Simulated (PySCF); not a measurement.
Geometry relaxation of CH₇BClSi₂

- system: CH₇BClSi₂, multiplicity 2, SMILES C[Si](Cl)B[SiH3]
- method: PBE0-D3(BJ)/def2-SVP geometry optimisation, gas phase (PySCF 2.14.0)

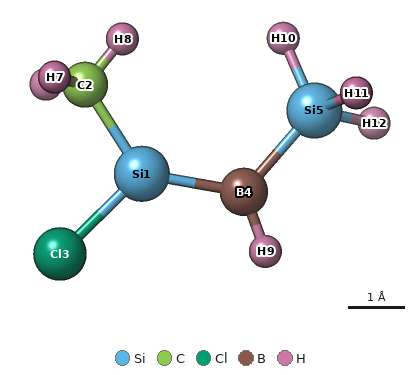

Fig. 1: The input geometry (ball-and-stick view, seen on its broad side; atoms are numbered from 1 in the order of the input).

### Input
```
{"job": {"xc": "PBE0", "basis": "def2-SVP", "d3": "d3bj", "grid": 2, "kind": "geom", "shake": 0.01}, "charge": 0, "multiplicity": 2}
Si    -0.151134     0.642882    -1.122333
C     -1.839411    -0.263779    -1.068329
Cl    -0.316273     1.767231    -2.872483
B      1.316741     0.658120     0.060589
Si     1.318792    -0.440669     1.686533
H     -2.683542     0.430777    -1.050701
H     -1.955920    -0.914116    -1.927224
H     -1.871690    -0.870572    -0.178641
H      2.223957     1.325291    -0.166731
H      0.002716    -0.969149     2.122770
H      2.164088    -1.642855     1.621169
H      1.830166     0.249254     2.912382
```

The first line tells a small driver script what to run in PySCF; the rest is the geometry in Å.

Launched with:
```bash
OMP_NUM_THREADS=1 python <driver script> task.json out
```

### Log
```
step   0  E = -1105.49241111  max force = 0.027247
step   1  E = -1105.49910097  max force = 0.004481
step   2  E = -1105.49943095  max force = 0.001701
step   3  E = -1105.49952738  max force = 0.000725
step   4  E = -1105.49955269  max force = 0.000364
step   5  E = -1105.49958539  max force = 0.000888
step   6  E = -1105.49961238  max force = 0.000842
step   7  E = -1105.49964726  max force = 0.000629
step   8  E = -1105.49967728  max force = 0.000658
step   9  E = -1105.49969840  max force = 0.000521
step  10  E = -1105.49970622  max force = 0.000315
optimisation converged
```

### Trajectory as extended XYZ (Å, eV, eV/Å), 11 frames, from step=0 to step=10
```
12
Properties=species:S:1:pos:R:3:forces:R:3 step=0 energy=-30081.98074
Si   -0.1511    0.6429   -1.1223   -1.4011  -0.1018  -0.7447
C    -1.8394   -0.2638   -1.0683    1.0926   0.6803   0.2218
Cl   -0.3163    1.7672   -2.8725    0.2925  -0.0824   0.3052
B     1.3167    0.6581    0.0606   -0.9497  -0.5953   0.1014
Si    1.3188   -0.4407    1.6865   -0.1508  -0.1086   0.8802
H    -2.6835    0.4308   -1.0507   -0.0617   0.2934  -0.0374
H    -1.9559   -0.9141   -1.9272    0.0256  -0.2835  -0.5594
H    -1.8717   -0.8706   -0.1786   -0.0975  -0.4969   0.7207
H     2.2240    1.3253   -0.1667    1.2136   0.9265  -0.4359
H     0.0027   -0.9691    2.1228   -0.4251  -0.0669  -0.0915
H     2.1641   -1.6429    1.6212    0.4023  -0.4465  -0.2979
H     1.8302    0.2492    2.9124    0.0593   0.2818  -0.0625
12
Properties=species:S:1:pos:R:3:forces:R:3 step=1 energy=-30082.16278
Si   -0.1782    0.6638   -1.1678   -0.2136  -0.1679   0.1987
C    -1.7820   -0.2862   -0.9895    0.1524   0.1173  -0.1478
Cl   -0.2191    1.8068   -2.8758   -0.0679   0.0151  -0.0971
B     1.2904    0.6745    0.0284   -0.0415  -0.0288   0.0366
Si    1.2526   -0.4540    1.6707   -0.0231  -0.0824   0.2304
H    -2.6418    0.4005   -0.9566   -0.0129   0.0064  -0.0421
H    -1.9189   -0.9661   -1.8442   -0.0478   0.0175  -0.0474
H    -1.7677   -0.8834   -0.0680    0.0578   0.0058   0.0764
H     2.2350    1.3687   -0.2180    0.1835   0.1127  -0.0828
H    -0.1114   -0.9648    2.0347   -0.0349   0.0002  -0.0489
H     2.1196   -1.6678    1.5279    0.0490  -0.0399  -0.0594
H     1.7602    0.2802    2.8754   -0.0009   0.0441  -0.0164
12
Properties=species:S:1:pos:R:3:forces:R:3 step=2 energy=-30082.17176
Si   -0.1809    0.6545   -1.1456   -0.0654  -0.0049   0.0350
C    -1.7872   -0.2742   -1.0072    0.0393  -0.0749   0.0760
Cl   -0.2764    1.7645   -2.8773    0.0627   0.0716  -0.0734
B     1.3014    0.6757    0.0448   -0.0170   0.0107  -0.0111
Si    1.2671   -0.4598    1.6922   -0.0020  -0.0508   0.0875
H    -2.6401    0.4222   -0.9898    0.0108   0.0094  -0.0103
H    -1.9205   -0.9469   -1.8694   -0.0006   0.0192  -0.0023
H    -1.7887   -0.8712   -0.0834   -0.0377  -0.0143   0.0083
H     2.2511    1.3721   -0.2151    0.0176   0.0029  -0.0405
H    -0.1000   -0.9777    2.0388   -0.0010   0.0037  -0.0295
H     2.1448   -1.6685    1.5333    0.0046   0.0154  -0.0221
H     1.7680    0.2814    2.8959   -0.0114   0.0121  -0.0175
12
Properties=species:S:1:pos:R:3:forces:R:3 step=3 energy=-30082.17438
Si   -0.1832    0.6592   -1.1458    0.0205   0.0252   0.0284
C    -1.7828   -0.2770   -0.9944   -0.0078  -0.0373   0.0121
Cl   -0.2514    1.7703   -2.8825    0.0061   0.0052  -0.0088
B     1.3009    0.6805    0.0424    0.0163   0.0138   0.0031
Si    1.2591   -0.4619    1.6881    0.0129  -0.0147   0.0165
H    -2.6366    0.4184   -0.9801   -0.0049   0.0029  -0.0024
H    -1.9179   -0.9517   -1.8548   -0.0032   0.0050   0.0015
H    -1.7832   -0.8700   -0.0673   -0.0104   0.0104  -0.0164
H     2.2535    1.3747   -0.2224   -0.0202  -0.0264  -0.0172
H    -0.1111   -0.9837    2.0154    0.0055  -0.0010  -0.0118
H     2.1426   -1.6659    1.5226   -0.0023   0.0177  -0.0023
H     1.7488    0.2793    2.8958   -0.0122  -0.0008  -0.0028
12
Properties=species:S:1:pos:R:3:forces:R:3 step=4 energy=-30082.17507
Si   -0.1850    0.6601   -1.1420   -0.0007   0.0100   0.0143
C    -1.7883   -0.2740   -0.9964   -0.0044   0.0001  -0.0080
Cl   -0.2408    1.7685   -2.8823   -0.0013  -0.0080   0.0118
B     1.2991    0.6773    0.0458    0.0182   0.0065   0.0118
Si    1.2640   -0.4644    1.6929   -0.0025   0.0031  -0.0187
H    -2.6400    0.4244   -0.9871   -0.0013   0.0012   0.0004
H    -1.9222   -0.9471   -1.8579    0.0025  -0.0007  -0.0003
H    -1.7969   -0.8668   -0.0697   -0.0002   0.0044  -0.0053
H     2.2510    1.3691   -0.2258   -0.0082  -0.0168  -0.0135
H    -0.1032   -0.9976    2.0122    0.0011  -0.0065  -0.0013
H     2.1586   -1.6589    1.5259    0.0051   0.0070   0.0043
H     1.7424    0.2817    2.9015   -0.0084  -0.0004   0.0045
12
Properties=species:S:1:pos:R:3:forces:R:3 step=5 energy=-30082.17596
Si   -0.1860    0.6611   -1.1327   -0.0192   0.0015  -0.0187
C    -1.7954   -0.2658   -0.9965   -0.0065   0.0361  -0.0192
Cl   -0.2269    1.7627   -2.8790   -0.0079  -0.0124   0.0237
B     1.3017    0.6720    0.0498    0.0043  -0.0064   0.0164
Si    1.2686   -0.4703    1.6962   -0.0080   0.0214  -0.0457
H    -2.6425    0.4386   -0.9952    0.0042  -0.0024   0.0032
H    -1.9277   -0.9368   -1.8599    0.0089  -0.0068  -0.0002
H    -1.8176   -0.8579   -0.0702    0.0082  -0.0058   0.0074
H     2.2529    1.3583   -0.2343    0.0095  -0.0055  -0.0029
H    -0.0926   -1.0302    1.9925   -0.0010  -0.0110   0.0084
H     2.1899   -1.6438    1.5350    0.0117  -0.0076   0.0142
H     1.7142    0.2845    2.9113   -0.0043  -0.0011   0.0134
12
Properties=species:S:1:pos:R:3:forces:R:3 step=6 energy=-30082.17670
Si   -0.1873    0.6615   -1.1264   -0.0145  -0.0030  -0.0250
C    -1.8038   -0.2543   -0.9983   -0.0071   0.0433  -0.0165
Cl   -0.2162    1.7614   -2.8740   -0.0097  -0.0083   0.0218
B     1.3045    0.6617    0.0513   -0.0131  -0.0100   0.0084
Si    1.2740   -0.4782    1.6986   -0.0095   0.0183  -0.0430
H    -2.6451    0.4571   -1.0023    0.0039  -0.0046   0.0027
H    -1.9350   -0.9228   -1.8637    0.0072  -0.0089   0.0001
H    -1.8373   -0.8470   -0.0730    0.0120  -0.0093   0.0115
H     2.2558    1.3425   -0.2435    0.0236   0.0025   0.0054
H    -0.0774   -1.0720    1.9726   -0.0016  -0.0113   0.0090
H     2.2289   -1.6266    1.5550    0.0108  -0.0098   0.0159
H     1.6777    0.2890    2.9209   -0.0021   0.0009   0.0098
12
Properties=species:S:1:pos:R:3:forces:R:3 step=7 energy=-30082.17765
Si   -0.1862    0.6626   -1.1210   -0.0032  -0.0017  -0.0233
C    -1.8125   -0.2356   -0.9976   -0.0013   0.0311  -0.0051
Cl   -0.2061    1.7675   -2.8649   -0.0099   0.0013   0.0084
B     1.3127    0.6442    0.0482   -0.0323  -0.0066  -0.0092
Si    1.2773   -0.4918    1.6963   -0.0009   0.0010  -0.0146
H    -2.6462    0.4845   -1.0035    0.0026  -0.0050   0.0007
H    -1.9461   -0.9016   -1.8647    0.0016  -0.0063   0.0011
H    -1.8553   -0.8300   -0.0737    0.0112  -0.0082   0.0100
H     2.2669    1.3164   -0.2565    0.0283   0.0037   0.0156
H    -0.0572   -1.1384    1.9328   -0.0008  -0.0073   0.0032
H     2.2832   -1.6002    1.5930    0.0052  -0.0074   0.0112
H     1.6083    0.2949    2.9289   -0.0005   0.0054   0.0020
12
Properties=species:S:1:pos:R:3:forces:R:3 step=8 energy=-30082.17846
Si   -0.1832    0.6644   -1.1215    0.0118   0.0051  -0.0101
C    -1.8167   -0.2185   -0.9953    0.0041   0.0041   0.0057
Cl   -0.2032    1.7827   -2.8558   -0.0070   0.0069  -0.0039
B     1.3214    0.6257    0.0408   -0.0338   0.0015  -0.0213
Si    1.2769   -0.5059    1.6908    0.0049  -0.0155   0.0147
H    -2.6448    0.5077   -0.9965   -0.0008  -0.0025  -0.0010
H    -1.9569   -0.8823   -1.8631   -0.0049  -0.0010   0.0012
H    -1.8596   -0.8157   -0.0729    0.0057  -0.0028   0.0039
H     2.2812    1.2899   -0.2652    0.0208  -0.0006   0.0185
H    -0.0403   -1.1984    1.8933    0.0005  -0.0023  -0.0032
H     2.3256   -1.5778    1.6341   -0.0012  -0.0007   0.0019
H     1.5380    0.3004    2.9284   -0.0001   0.0079  -0.0065
12
Properties=species:S:1:pos:R:3:forces:R:3 step=9 energy=-30082.17904
Si   -0.1782    0.6676   -1.1257    0.0150   0.0104   0.0012
C    -1.8152   -0.2065   -0.9909    0.0079  -0.0170   0.0094
Cl   -0.2062    1.8027   -2.8485   -0.0027   0.0063  -0.0095
B     1.3296    0.6109    0.0316   -0.0193   0.0068  -0.0201
Si    1.2724   -0.5181    1.6832    0.0051  -0.0186   0.0268
H    -2.6407    0.5224   -0.9824   -0.0024   0.0010  -0.0008
H    -1.9652   -0.8683   -1.8588   -0.0068   0.0038   0.0004
H    -1.8508   -0.8069   -0.0699   -0.0010   0.0025  -0.0019
H     2.2970    1.2683   -0.2676    0.0062  -0.0060   0.0140
H    -0.0324   -1.2411    1.8589    0.0019   0.0010  -0.0054
H     2.3485   -1.5640    1.6670   -0.0037   0.0037  -0.0059
H     1.4798    0.3052    2.9203   -0.0002   0.0061  -0.0084
12
Properties=species:S:1:pos:R:3:forces:R:3 step=10 energy=-30082.17925
Si   -0.1753    0.6704   -1.1292    0.0085   0.0085   0.0036
C    -1.8123   -0.2031   -0.9886    0.0056  -0.0162   0.0054
Cl   -0.2094    1.8135   -2.8466   -0.0002   0.0016  -0.0055
B     1.3323    0.6059    0.0275   -0.0056   0.0055  -0.0102
Si    1.2686   -0.5233    1.6797    0.0008  -0.0093   0.0158
H    -2.6377    0.5258   -0.9736   -0.0016   0.0020   0.0004
H    -1.9683   -0.8633   -1.8566   -0.0041   0.0043  -0.0004
H    -1.8420   -0.8053   -0.0686   -0.0029   0.0031  -0.0030
H     2.3043    1.2598   -0.2643   -0.0002  -0.0055   0.0071
H    -0.0333   -1.2534    1.8467    0.0017   0.0008  -0.0026
H     2.3512   -1.5621    1.6761   -0.0019   0.0032  -0.0060
H     1.4604    0.3074    2.9145   -0.0004   0.0019  -0.0044
```

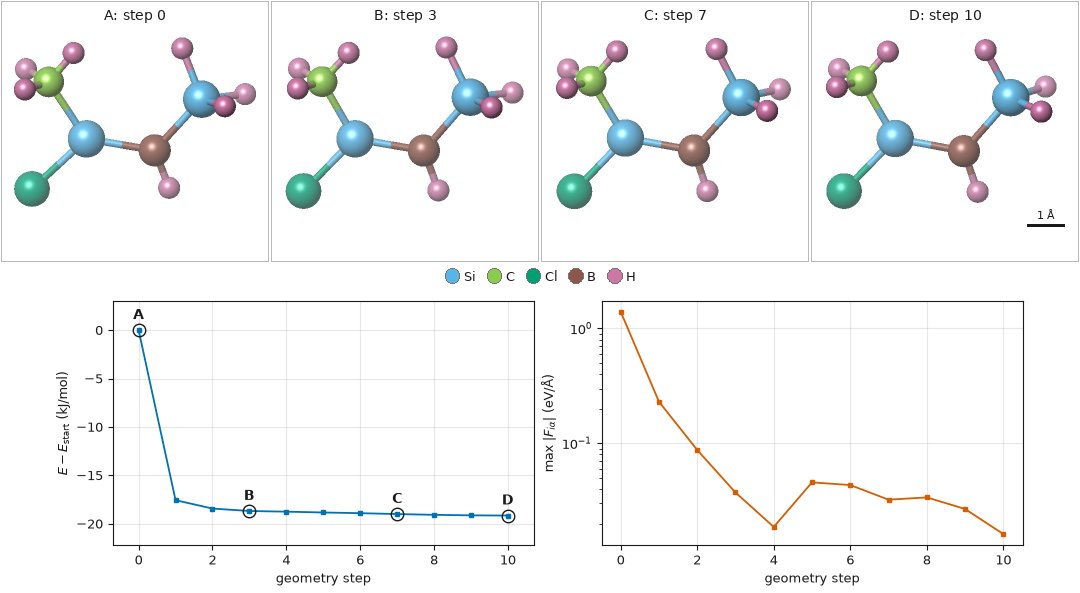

Fig. 2: Frames of the relaxation (ball-and-stick view, seen at a tilt) above the curves, on which the letters mark them (steps are counted from 0).

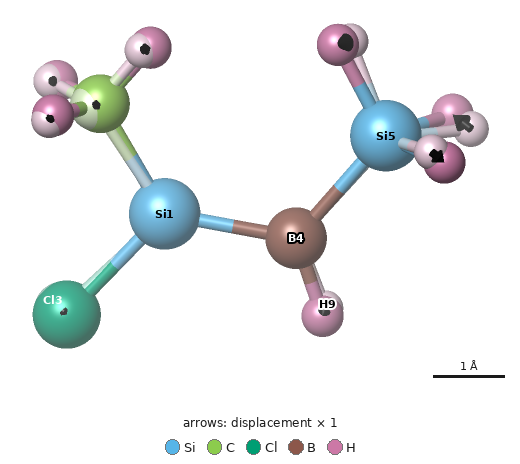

Fig. 3: Start (faint) and end (solid) with the displacements as black arrows, at true length (ball-and-stick view, seen at a tilt). The two geometries are laid on each other by the best rigid fit. The atom that moves furthest after the best rigid fit is H12 (0.37 Å). By element the largest moves are H 0.37 Å, C 0.10 Å, Cl 0.08 Å, B 0.07 Å, Si 0.06 Å. Among the contacts that change: B4–H9 1.149 → 1.207 Å, Si1–C2 1.917 → 1.861 Å, B4–Si5 1.962 → 2.002 Å, Si5–H11 1.471 → 1.500 Å. Among the angles that change: C2–Si1–Cl3 102.0° → 108.0°, B4–Si5–H11 114.9° → 111.4°, H10–Si5–H11 103.4° → 106.8°. After 10 geometry steps the energy has fallen by 19.2 kJ/mol. Largest force component: 1.4 eV/Å at the start, 0.016 eV/Å at the end. (Atoms are counted from 1 in the order of the input.)

### Summary

- outcome: converged
- total energy: −1105.499706 hartree
- ⟨S²⟩: 0.754
- dipole moment: 2.40 D
- point group: Cs
- hardware: 1 CPU thread, shared host
- wall time: 2.6 min
- peak memory: 0.61 GiB

Hardware used: one thread of Arm Neoverse V1. The machine was shared with other jobs.
